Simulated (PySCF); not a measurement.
**C$_{6}$H$_{5}$F$_{2}$NO: excited-state calculation**

- system: C$_{6}$H$_{5}$F$_{2}$NO, SMILES FC(F)Oc1ccccn1
- method: TDDFT PBE0/def2-SVPD, vertical, gas phase, core orbitals frozen in the response (PySCF 2.14.0)

The geometry comes from this level: PBE0-D3(BJ)/def2-SVP. It belongs to a series of runs on one base structure; here: H on C replaced by OCHF2.

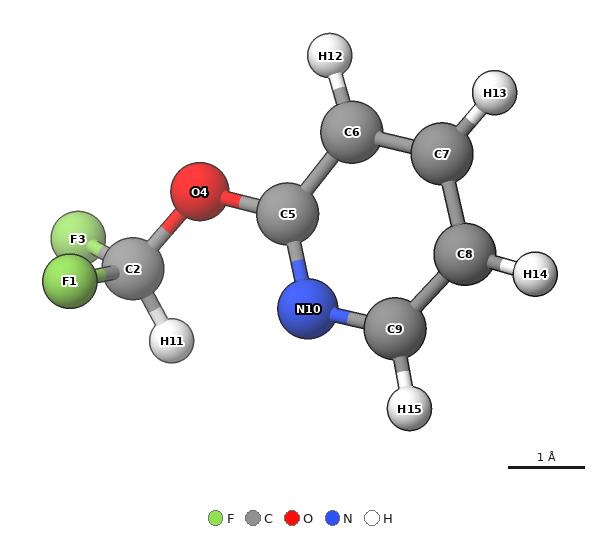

Fig. 1: The structure as given in the input (ball-and-stick view, seen at a tilt; atoms are numbered from 1 in the order of the input).

Input:
```
{"job": {"kind": "uv", "xc": "PBE0", "basis": "def2-SVPD", "dynamic": true, "nstates": 6, "ntriplets": 0}, "charge": 0, "multiplicity": 1}
F      2.824688     0.038945     1.586838
C      2.632200     0.174541     0.268316
F      3.754912    -0.185853    -0.353317
O      1.657681    -0.701997    -0.145539
C      0.360184    -0.307834    -0.100854
C     -0.595331    -1.251572    -0.497050
C     -1.924635    -0.861179    -0.465114
C     -2.250948     0.433230    -0.048157
C     -1.212839     1.278538     0.321344
N      0.070245     0.912452     0.298767
H      2.376199     1.219867     0.044841
H     -0.277997    -2.245825    -0.812830
H     -2.707526    -1.562681    -0.763200
H     -3.286475     0.774613    -0.008572
H     -1.416772     2.300995     0.656853
```

The first line tells a small driver script what to run in PySCF; the rest is the geometry in Å.

Hardware: 1 CPU thread, shared host.

Launched with:
```bash
OMP_NUM_THREADS=1 python <driver script> task.json out
```

Output:
```
coarse grid: 13936 points
cycle   1  E = -560.1285255800  dE =  1.875e+00  |g| = 8.178e-01  |ddm| = 8.160e+00
cycle   2  E = -560.0369848354  dE =  9.154e-02  |g| = 1.115e+00  |ddm| = 2.338e+00
cycle   3  E = -560.2527327267  dE = -2.157e-01  |g| = 6.513e-02  |ddm| = 1.267e+00
cycle   4  E = -560.2530488317  dE = -3.161e-04  |g| = 5.198e-02  |ddm| = 2.410e-01
cycle   5  E = -560.2536691855  dE = -6.204e-04  |g| = 1.185e-02  |ddm| = 1.199e-01
cycle   6  E = -560.2537005888  dE = -3.140e-05  |g| = 3.907e-03  |ddm| = 3.510e-02
cycle   7  E = -560.2537044870  dE = -3.898e-06  |g| = 5.668e-04  |ddm| = 1.103e-02
final grid: 139520 points
cycle   8  E = -560.3331540767  dE = -3.853e-05  |g| = 9.911e-03  |ddm| = 1.593e-01
cycle   9  E = -560.3331340356  dE =  2.004e-05  |g| = 1.442e-02  |ddm| = 3.448e-02
cycle  10  E = -560.3331737722  dE = -3.974e-05  |g| = 1.473e-03  |ddm| = 1.930e-02
cycle  11  E = -560.3331742342  dE = -4.621e-07  |g| = 4.142e-04  |ddm| = 3.666e-03
cycle  12  E = -560.3331742661  dE = -3.185e-08  |g| = 1.304e-04  |ddm| = 9.820e-04
cycle  13  E = -560.3331742698  dE = -3.760e-09  |g| = 4.866e-05  |ddm| = 3.674e-04
cycle  14  E = -560.3331742704  dE = -5.682e-10  |g| = 1.641e-05  |ddm| = 1.317e-04
```

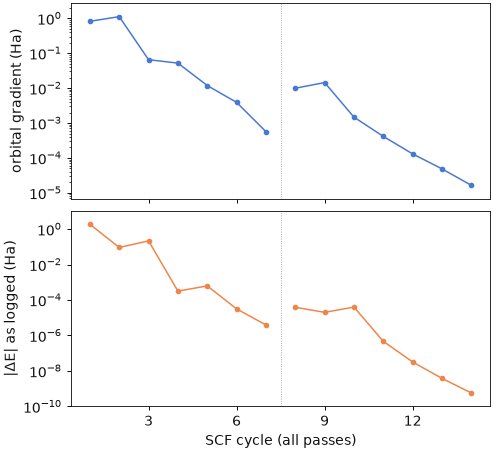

Fig. 2: Convergence of the self-consistent field: orbital gradient and size of the energy change against the SCF cycle. The dotted line marks the change from a coarse to the final integration grid. The first 7 cycles use a coarse grid, the final grid takes over at cycle 8, and the field converges after 14 cycles in all.

```
converged SCF energy = -560.3331742704

Static polarisability (au): isotropic 81.234, principal 52.143 84.716 106.843

Singlet excitations
state   eV       nm        f      main configurations
  1   5.2502    236.2   0.04366   H->L 0.61, H-1->L 0.30
  2   5.3498    231.8   0.02580   H-1->L 0.69, H->L 0.25
  3   5.8460    212.1   0.00294   H-1->L+1 0.95
  4   6.2051    199.8   0.10998   H->L+1 0.76, H-2->L 0.17
  5   7.0376    176.2   0.00302   H->L+2 0.98
  6   7.2995    169.9   0.58520   H-2->L 0.70, H->L+1 0.15
```

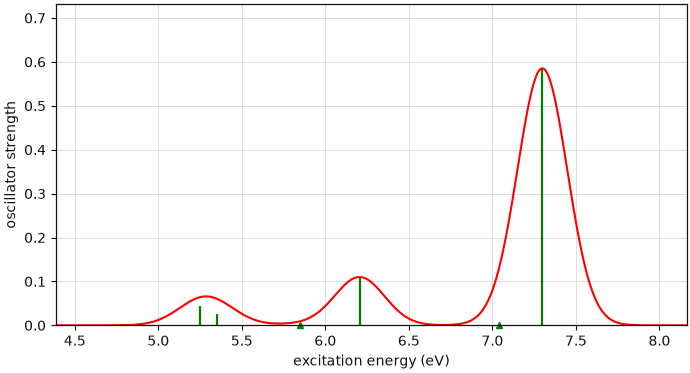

Fig. 3: Computed excitations as sticks (degenerate states added up, dark ones marked on the axis), with a Gaussian envelope of 0.35 eV full width at half maximum, scaled to the tallest. Of the 6 states the lowest lies at 5.25 eV (f = 0.044); the strongest line is at 7.30 eV, or 170 nm (f = 0.585).

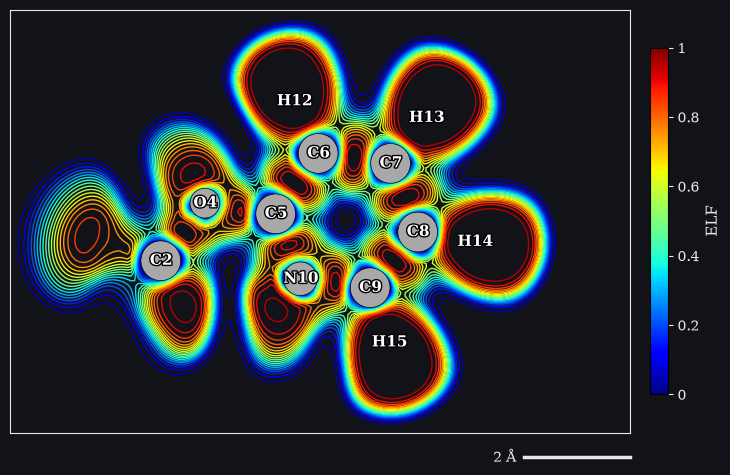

Fig. 4: Electron localisation function on the plane of atoms C7, C6 and H12. Grey discs, where drawn, cover atomic cores. The section cuts through C, O, N and H sites. C–N (1.32 Å): the ELF peaks at about 0.90 between the atoms (localised, shared-pair bonding). C–C (1.39 Å): the ELF peaks at about 0.95 between the atoms (a shared electron pair).

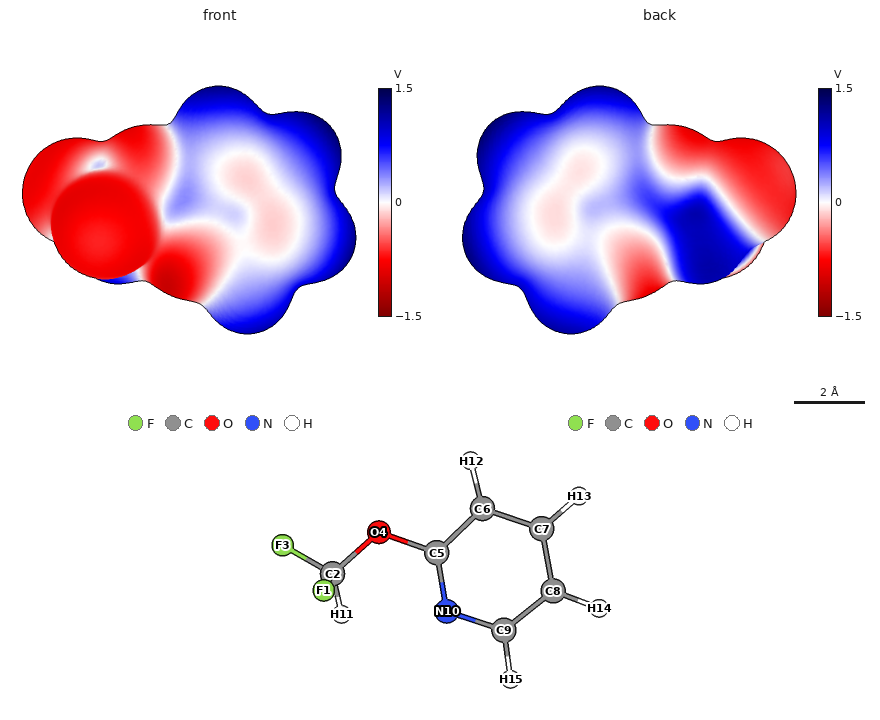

Fig. 5: The molecular electrostatic potential painted on the density surface at 0.002 e/bohr³, seen face on and from behind; red is negative and blue positive. The bare structure is drawn below in the same view.

Summary:

- outcome: converged
- total energy: −560.333174 hartree
- HOMO: −7.50 eV
- LUMO: −1.23 eV
- dipole moment: 3.70 D
- mean polarisability: 81.23 a.u.
- lowest excitation: 5.25 eV
- wall time: 72 s
- peak memory: 1 GiB

Hardware: one thread of Arm Neoverse V1. The machine was shared with other jobs.
